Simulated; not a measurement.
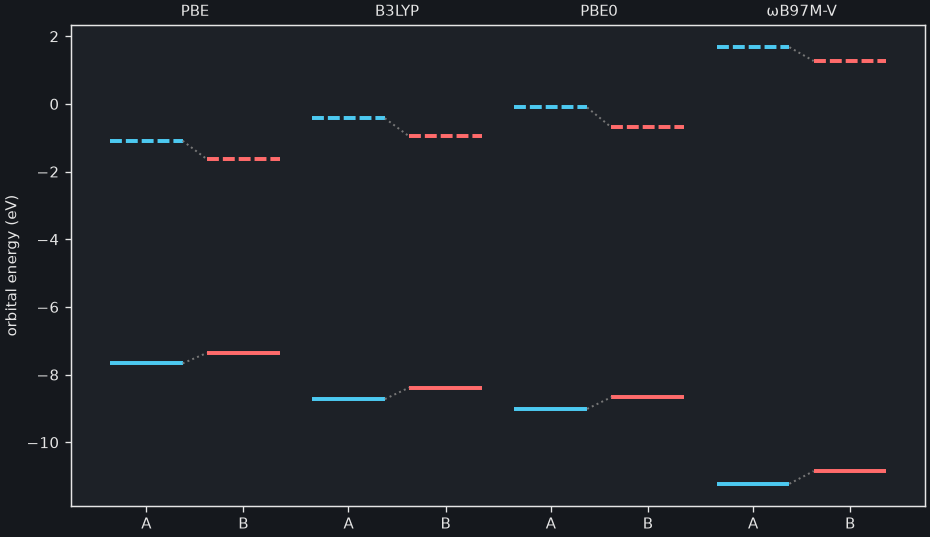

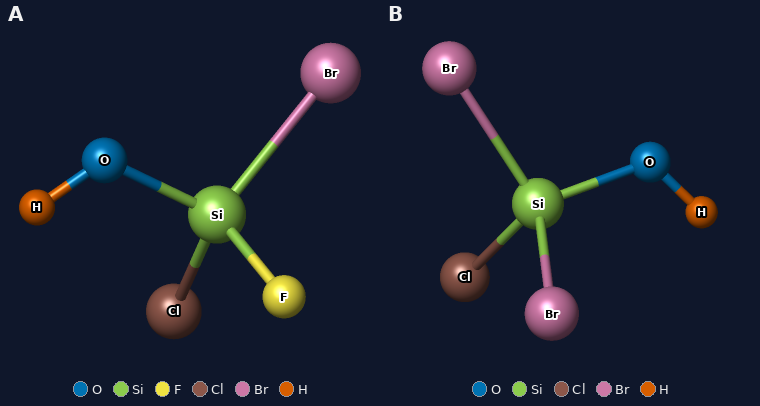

One change: A, SiHOBrClF (SMILES O[Si@@](F)(Cl)Br), becomes B, SiHOBr₂Cl (SMILES O[Si](Cl)(Br)Br). F on Si is replaced by Br. HOMO (solid) and LUMO (dashed) computed in def2-TZVPP at PBE0-D4/def2-TZVP geometries, both minima by their frequencies, gas phase. Empty levels above zero depend strongly on the basis.

Q: What does the change do to HOMO and LUMO?

A: PBE: the HOMO rises by 0.31 eV, the LUMO falls by 0.54 eV, and the separation goes from 6.58 to 5.73 eV. B3LYP: the HOMO rises by 0.34 eV, the LUMO falls by 0.54 eV, and the separation goes from 8.30 to 7.42 eV. PBE0: the HOMO rises by 0.35 eV, the LUMO falls by 0.59 eV, and the separation goes from 8.91 to 7.97 eV. ωB97M-V: the HOMO rises by 0.37 eV, the LUMO falls by 0.41 eV, and the separation goes from 12.90 to 12.12 eV.

Q: Do the functionals agree on the effect?

A: They agree on the direction for both levels; the HOMO shift lies between 0.31 and 0.37 eV and the LUMO shift between −0.59 and −0.41 eV, while the separations themselves differ by up to 6.4 eV between functionals.
